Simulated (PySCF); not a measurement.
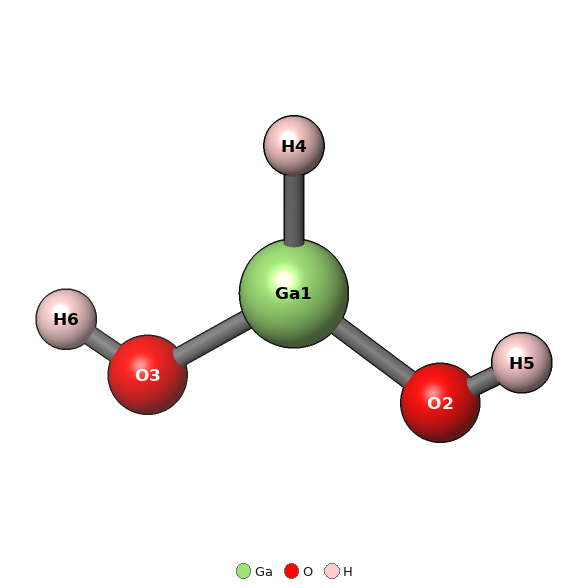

Atoms carry their numbers in the input. Computed geometry: PBE0-D4/def2-TZVP optimisation. No frequency run is at hand to confirm it as a minimum.

List the bonds and their lengths.

```json
{"bond": "Ga1–O2", "length (Å)": "1.777"}
{"bond": "Ga1–O3", "length (Å)": "1.778"}
{"bond": "Ga1–H4", "length (Å)": "1.556"}
{"bond": "O2–H5", "length (Å)": "0.959"}
{"bond": "O3–H6", "length (Å)": "0.959"}
```

Cost: the PBE0-D4/def2-TZVP relaxation behind this (6 atoms in its input) took 92 s (wall time) on 4 threads of Arm Neoverse V2. The host was shared with other jobs.
